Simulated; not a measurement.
The compound is TiO2 (1T sheet).

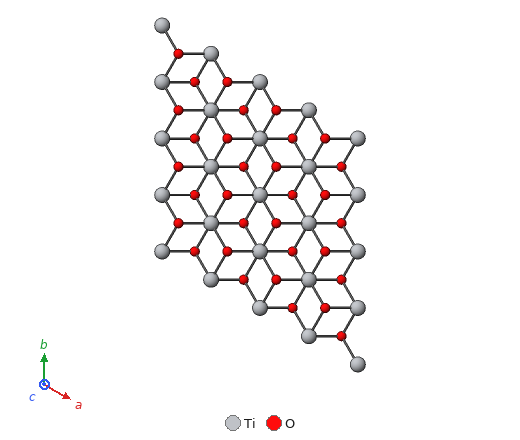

The structure (titanium light grey, oxygen red). 4×4×1 cells are drawn. Some periodic images of atoms are drawn too.

The cell holds 3 atoms: 1 Ti and 2 O. Cell: a = 2.958 Å, b = 2.958 Å, c = 28.557 Å, α = 90.0°, β = 90.0°, γ = 120.0°. Vacuum lies along c.

```
Ti O
1.0
     0.00000    2.09138    2.09138
     2.09138   -2.09138    0.00000
    16.48761   16.48761  -16.48761
Ti O
1 2
Cartesian
  5.3055 5.3055 -5.3055
  7.2544 5.1630 -5.1630
  5.4480 5.4480 -3.3566
```

The structure was relaxed with PBEsol. The structure was generated from a model, not taken from a measurement. The runs that relaxed it are not among those shown. The program's search for lower electronic states was switched off, so nothing shows that the state found is the lowest. PAW set soft_2, made with PBE.

A constrained-RPA run (non-magnetic PBEsol; Ti d + anion p, bands v6 to c5, 6×6×1 mesh, medium accuracy) builds 11 functions on bands 12 eV wide, with 12.0 electrons in the window. The bare on-site interaction is 19.1 eV and the bare J 0.68 eV.

Estimate U, U′ and J.

On the Ti d shell, U = 13.08 eV (68 % of the bare value), U′ = 11.93 eV, J = 0.56 eV.

The parent state is non-magnetic and the interaction static (zero frequency); U depends on the window and the orbitals, so it belongs to this model alone. A window that holds the anion p bands defines a model with explicit ligands; its U belongs to that model and is not the U of DFT+U.

Cost of the run (SCF and constrained RPA, PBEsol, TiO2, 3 atoms, k-mesh 12×12×1, cutoff 420 eV, screening k-mesh 6×6×1): 3.8 min of wall time on 4 threads of Arm Neoverse V1, shared host.

[Paths, hosts, dates, memory and timing lines, banners, echoed tables and standing remarks are left out of the program output.]

[Logs are printed without paths, hosts, clocks, repeated set-up lines and the standing remarks that a program may print on its own settings, such as how far it seeks lower states.]

[Runs of the session that timed out or met a known fault of the program may be left out.]

[Hosts, paths, dates, database ids (printed as entryN), source tags and the programs' standing remarks are cut or masked in the printed files.]
